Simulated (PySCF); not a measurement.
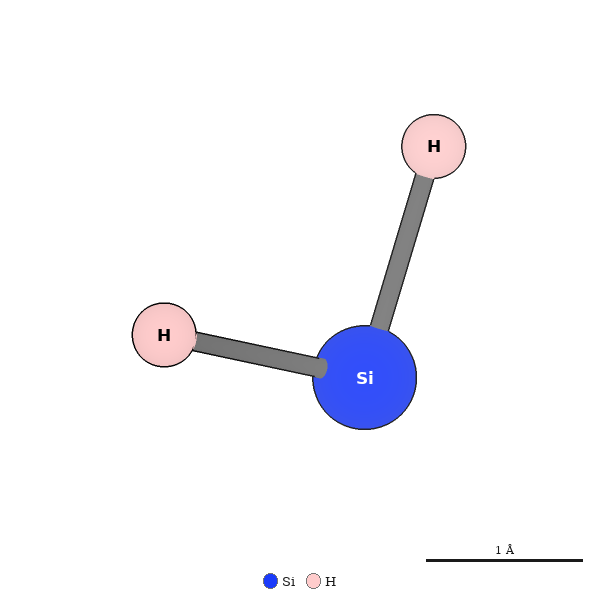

The picture shows a molecular structure as a ball-and-stick model. Every bond is drawn as one stick, whatever its order.

The species has charge −1 and is a spin doublet.

Give the formula.

SiH₂⁻, 3 atoms: 1 silicon and 2 hydrogen.

Which point group does it belong to?

C2v.

Count the bonded pairs by element.

2 Si–H. Sticks follow a distance rule.

More results for the same structure follow; atom numbers are the same in all pictures, views and colours differ. The geometry was computed by an optimisation with PBE0/def2-TZVPD.

## Geometry

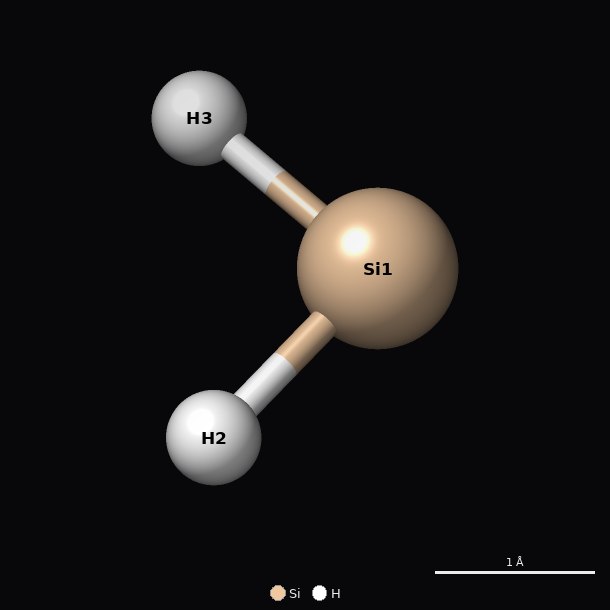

Atoms carry their numbers in the input.

Give these bond angles: H2–Si1–H3.

```json
{"angle": "H2–Si1–H3", "degrees": "91.9"}
```

## Vibrations

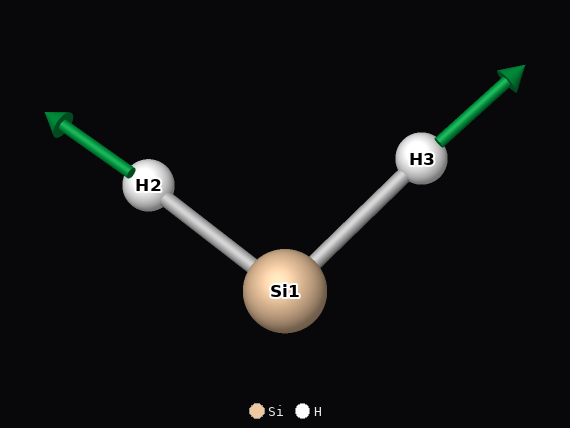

The arrows show one normal mode. Harmonic vibrations computed with UKS-based PBE0, Si def2-TZVPD, H def2-TZVPD; non-relativistic; density fitting (PySCF 2.14.0) at a stationary point of the same level.

Describe the motion.

Mostly in-phase stretching of 2 Si–H bonds.

Estimate its harmonic wavenumber.

1873 cm⁻¹, symmetry a1 in C2v, infrared intensity 554 km/mol; it is mode 3 of 3 counted from the lowest.

## Spin distribution

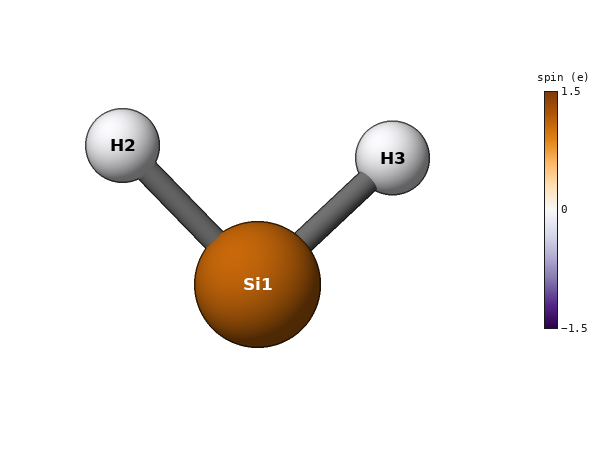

Atoms are coloured by their Mulliken spin populations. Method: UKS-based PBE0, Si def2-TZVPD, H def2-TZVPD; non-relativistic; density fitting (PySCF 2.14.0).

Give the Mulliken spin populations atom by atom.

```tsv
atom	value (e)
Si1	1.11
H2	−0.05
H3	−0.05
```

## Thermal motion

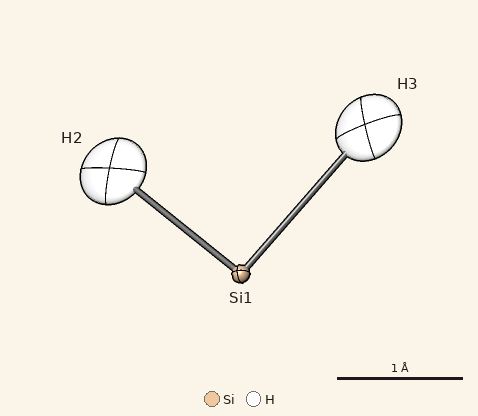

Displacement ellipsoids at the 50 % level, enlarged 2 times, from the internal vibrations of the free molecule (harmonic, no overall translation or rotation; no half-axis is drawn under 0.075 Å). Vibrations computed with UKS-based PBE0, Si def2-TZVPD, H def2-TZVPD; non-relativistic; density fitting (PySCF 2.14.0). Temperature: 0 K (zero-point motion alone).

Which atom has the largest mean-square displacement?

H2, H3, with U_eq = 0.0057 Å².

Give the displacement parameters, one line for each set of equivalent atoms.

```json
{"atom": "Si1", "U_eq (Å²)": "0.00001", "rms amplitudes (Å)": "0.000, 0.003, 0.006"}
{"atom": "H2, H3", "U_eq (Å²)": "0.0057", "rms amplitudes (Å)": "0.000, 0.092, 0.093"}
```

## Charges

The questions are on atomic polar tensor charges. Method: UKS-based PBE0, Si def2-TZVPD, H def2-TZVPD; non-relativistic; density fitting (PySCF 2.14.0).

Give the atomic polar tensor charges atom by atom.

```
atom  value (e)
 Si1      −0.34
  H2      −0.33
  H3      −0.33
```

Mulliken values depend strongly on the basis set.

Cost: the PySCF run behind this (3 atoms in its input) needed 8.1 s of wall time on 2 threads of Arm Neoverse V1. The host was shared with other jobs.
